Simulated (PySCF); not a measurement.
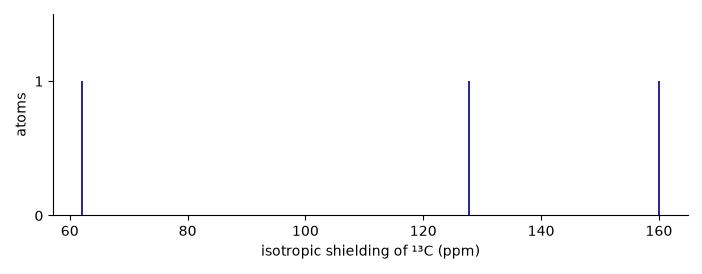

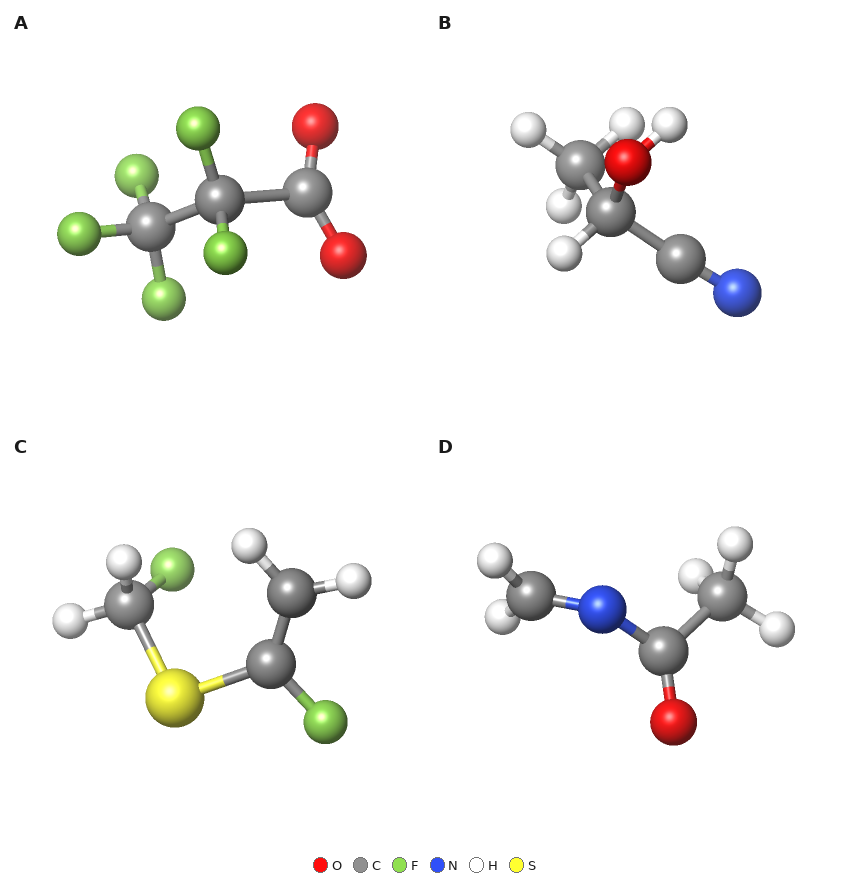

The sticks are computed shieldings of one of the molecules, for one fixed geometry (GFN2-xTB) with near-equal lines merged to their mean. Low shielding means a high chemical shift. Method: GIAO PBE0/pcSseg-1 NMR shielding, non-relativistic, gas phase (PySCF 2.14.0).

> Which molecule gives this pattern?

B, `C[C@H](O)C#N`. Its 3 C atoms give lines at 62.1, 127.7, 160.0 ppm.

Time and hardware: 4 timed runs behind this (PBE0/pcSseg-1 NMR shielding; inputs of 10 atoms) took 5.9 to 23 s of wall time each, on one thread (processor not recorded).
